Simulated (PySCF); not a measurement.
FH3SbSi (charge −1)

```csv
atom,x (Å),y (Å),z (Å)
F,-0.7644,1.4018,1.8014
Sb,-0.5738,-0.2928,-1.1380
Si,0.5024,0.3113,1.3091
H,0.9345,-0.8459,-1.7917
H,-1.0374,-1.9336,-0.7988
H,1.3581,1.3740,0.5600
```

Geometry: B3LYP-D3(BJ)/def2-SVPD; core potentials replace the inner electrons of Sb.

Computed with Gaussian-basis quantum chemistry of an isolated molecule with PySCF, energy and nuclear gradient, functional PBE0 (PySCF 2.14.0).

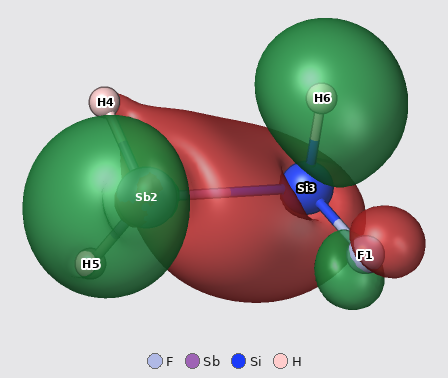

Figure 1. The HOMO−1 at ±0.08 Å⁻³ᐟ² (green and red are the two phases), seen across its widest extent.

Question: Describe this orbital and give its energy.

Answer: Its weight (Hirshfeld) is mainly on Si3 (about 40 %), Sb2 (about 35 %) and H6 (about 20 %). Its energy is −2.33 eV.

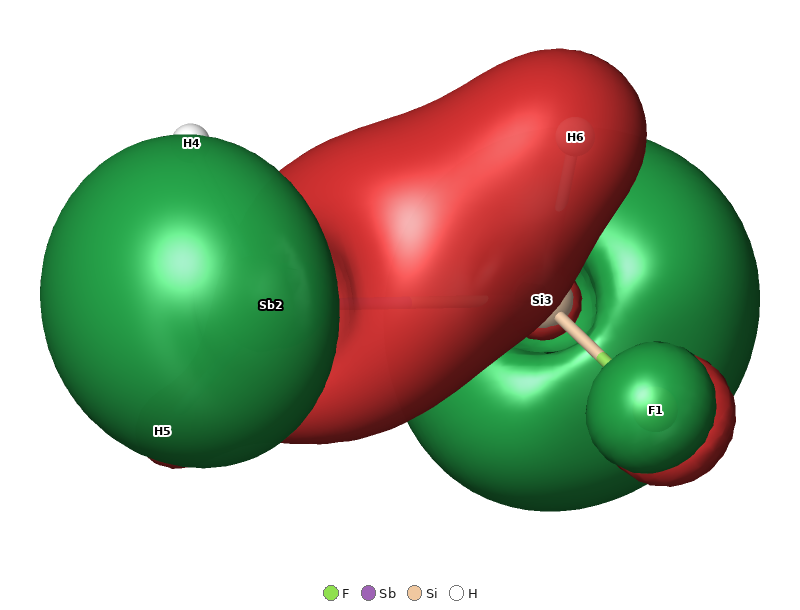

Figure 2. The HOMO at ±0.08 Å⁻³ᐟ² (green and red are the two phases), seen across its widest extent.

Question: What is the character of this orbital?

Answer: By Hirshfeld shares it lies mainly on Si3 (about 55 %) and Sb2 (about 30 %). Its energy is −0.72 eV.

A run of the PySCF calculation behind this (6 atoms in its input) took 29 s on 2 threads of Intel Xeon Platinum 8175M (Skylake/Cascade Lake). The host was shared with other jobs, which can slow a run.
